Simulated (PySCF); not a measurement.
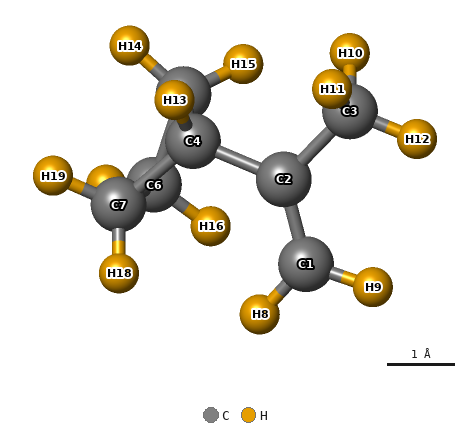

Fig. 1: The structure (ball-and-stick view, seen at a tilt; atoms are numbered from 1 in the order of the input). Bond lengths as drawn: C–C 1.32 to 1.55 Å and C–H 1.08 to 1.10 Å.

# Run report: C7H12, NMR shielding calculation

- system: C7H12, SMILES C=C(C)C1CCC1
- method: GIAO PBE0/pcSseg-1 NMR shielding, non-relativistic, IEF-PCM cyclohexane (PySCF 2.14.0)

The geometry comes from this level: GFN2-xTB, coordinate held. Figures and captions count atoms from 1; the log counts them from 0 in places.

## The input
```
{"job": {"kind": "nmr", "xc": "PBE0", "basis": "pcSseg-1", "solvent": "cyclohexane", "every": 1, "pop": false}, "charge": 0, "multiplicity": 1}
C     -1.184972    -1.482285    -0.436050
C     -1.047886    -0.199792    -0.140843
C     -2.151924     0.579262     0.514212
C      0.170564     0.625278    -0.420546
C      1.098154     0.806726     0.802658
C      1.818018    -0.461090     0.334970
C      1.393170    -0.069330    -1.082832
H     -0.417718    -2.059250    -0.920352
H     -2.093526    -2.014409    -0.207207
H     -1.774128     1.123675     1.378406
H     -2.555771     1.311278    -0.185681
H     -2.958780    -0.074943     0.833371
H     -0.147961     1.559446    -0.895976
H      1.719292     1.692948     0.706651
H      0.636597     0.787043     1.790358
H      1.312110    -1.357231     0.678706
H      2.886105    -0.539567     0.539578
H      1.200746    -0.862275    -1.802899
H      2.064384     0.663971    -1.520168
```

The first line tells a small driver script what to run in PySCF; the rest is the geometry in Å.

Hardware: 1 CPU thread, shared host.

Run as:
```bash
OMP_NUM_THREADS=1 python <driver script> task.json out
```

## Output
```
coarse grid: 15048 points
cycle   1  E = -273.4473415565  dE =  8.353e-01  |g| = 4.263e-01  |ddm| = 3.795e+00
cycle   2  E = -273.4414963810  dE =  5.845e-03  |g| = 4.669e-01  |ddm| = 8.286e-01
cycle   3  E = -273.4981212134  dE = -5.662e-02  |g| = 3.928e-02  |ddm| = 4.556e-01
cycle   4  E = -273.4983685117  dE = -2.473e-04  |g| = 1.930e-02  |ddm| = 5.222e-02
cycle   5  E = -273.4984555265  dE = -8.701e-05  |g| = 4.423e-03  |ddm| = 2.040e-02
cycle   6  E = -273.4984602648  dE = -4.738e-06  |g| = 1.044e-03  |ddm| = 4.982e-03
final grid: 142920 points
cycle   7  E = -273.5443748025  dE = -6.529e-05  |g| = 9.363e-03  |ddm| = 4.492e-02
cycle   8  E = -273.5443683285  dE =  6.474e-06  |g| = 1.076e-02  |ddm| = 1.784e-02
cycle   9  E = -273.5443976533  dE = -2.932e-05  |g| = 7.357e-04  |ddm| = 9.744e-03
cycle  10  E = -273.5443977644  dE = -1.110e-07  |g| = 2.494e-04  |ddm| = 9.141e-04
cycle  11  E = -273.5443977793  dE = -1.490e-08  |g| = 5.901e-05  |ddm| = 2.649e-04
cycle  12  E = -273.5443977799  dE = -6.424e-10  |g| = 3.121e-05  |ddm| = 8.268e-05
```

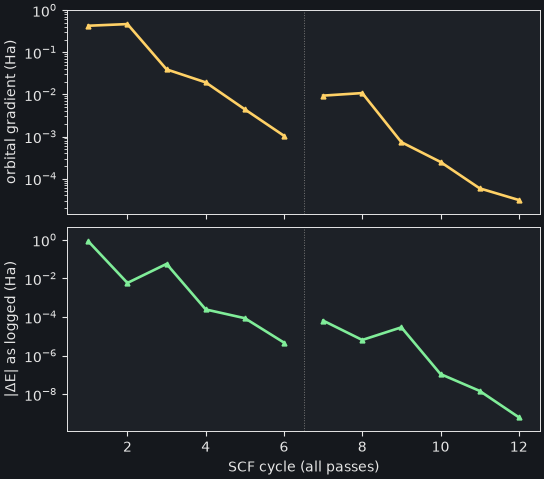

Fig. 2: Convergence of the self-consistent field: orbital gradient and size of the energy change against the SCF cycle. The dotted line marks the change from a coarse to the final integration grid. The first 6 cycles use a coarse grid, the final grid takes over at cycle 7, and the field converges after 12 cycles in all.

```
converged SCF energy = -273.5443977799

GIAO shielding tensors (ppm)
atom      isotropic    diamagn.    paramagn.     s11        s22        s33       span
  0 C       73.355     253.959    -180.605    -30.528     94.318    156.274    186.802
  1 C       32.129     259.941    -227.812    -90.507     25.761    161.134    251.641
  2 C      161.571     246.021     -84.449    141.192    155.803    187.718     46.526
  3 C      142.746     246.219    -103.474    134.259    142.107    151.872     17.613
  4 C      156.660     250.853     -94.192    138.299    164.996    166.686     28.387
  5 C      162.697     250.731     -88.035    142.274    169.606    176.210     33.937
  6 C      157.330     252.046     -94.716    144.346    162.336    165.307     20.960
  7 H       26.481      32.977      -6.496     24.075     24.381     30.986      6.911
  8 H       26.345      30.948      -4.603     23.849     25.031     30.156      6.307
  9 H       29.774      29.845      -0.071     25.236     29.876     34.211      8.975
 10 H       29.845      28.639       1.206     26.051     27.704     35.779      9.728
 11 H       29.848      29.442       0.406     25.717     28.461     35.367      9.650
 12 H       29.107      32.806      -3.700     23.978     28.859     34.483     10.506
 13 H       29.601      32.071      -2.470     26.615     27.713     34.475      7.860
 14 H       30.265      31.682      -1.417     25.992     28.092     36.711     10.719
 15 H       29.412      32.064      -2.652     25.016     30.184     33.036      8.021
 16 H       30.019      30.123      -0.104     25.969     26.432     37.656     11.686
 17 H       29.778      32.348      -2.570     25.346     27.951     36.037     10.691
 18 H       29.655      31.821      -2.166     26.646     27.423     34.897      8.251
```

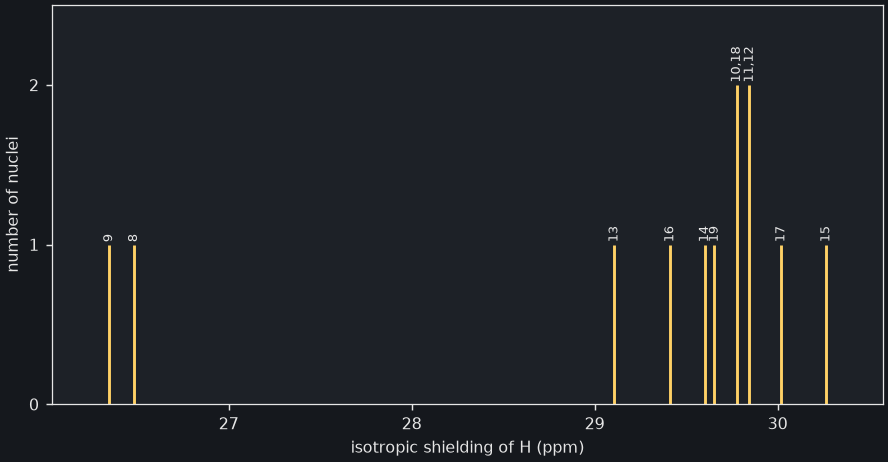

Fig. 3: Isotropic shieldings of the hydrogen nuclei in this fixed geometry, labelled by atom number; shielding grows to the right, so chemical shift grows to the left. The least shielded is H9 (26.3 ppm), the most shielded H15 (30.3 ppm).

## Results in brief

- outcome: converged
- total energy: −273.544398 hartree
- HOMO: −7.02 eV
- LUMO: 0.55 eV
- dipole moment: 0.60 D
- isotropic shielding, C: 32.1 to 162.7 ppm
- isotropic shielding, H: 26.3 to 30.3 ppm
- wall time: 23 s
- peak memory: 0.89 GiB

Hardware: one thread of Arm Neoverse V1. The machine was shared with other jobs.
